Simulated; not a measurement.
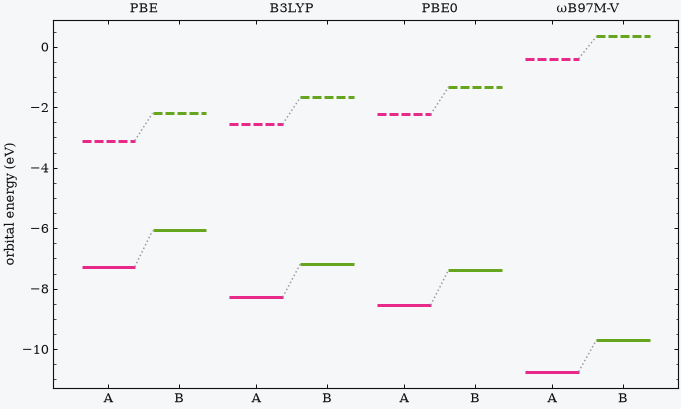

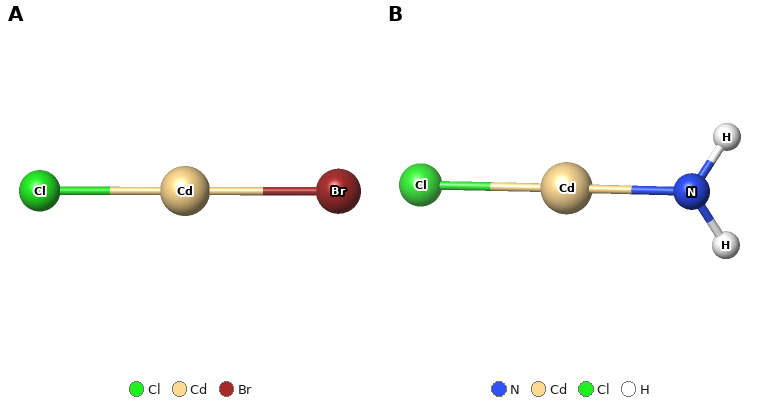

One change: A, CdBrCl (SMILES [Cl][Cd][Br]), becomes B, CdNH₂Cl (SMILES [NH2][Cd][Cl]). Br on Cd is replaced by NH₂. HOMO (solid) and LUMO (dashed) computed in def2-TZVPP at PBE0-D4/def2-TZVP geometries, both minima by their frequencies, gas phase. Empty levels above zero depend strongly on the basis.

### What does the change do to HOMO and LUMO?

PBE: the HOMO rises by 1.20 eV, the LUMO rises by 0.91 eV, and the separation goes from 4.17 to 3.88 eV. B3LYP: the HOMO rises by 1.11 eV, the LUMO rises by 0.89 eV, and the separation goes from 5.72 to 5.51 eV. PBE0: the HOMO rises by 1.15 eV, the LUMO rises by 0.90 eV, and the separation goes from 6.31 to 6.06 eV. ωB97M-V: the HOMO rises by 1.04 eV, the LUMO rises by 0.74 eV, and the separation goes from 10.35 to 10.04 eV.

### Do the functionals agree on the effect?

They agree on the direction for both levels; the HOMO shift lies between 1.04 and 1.20 eV and the LUMO shift between 0.74 and 0.91 eV, while the separations themselves differ by up to 6.2 eV between functionals.

Known limits of this run: core potentials past krypton.
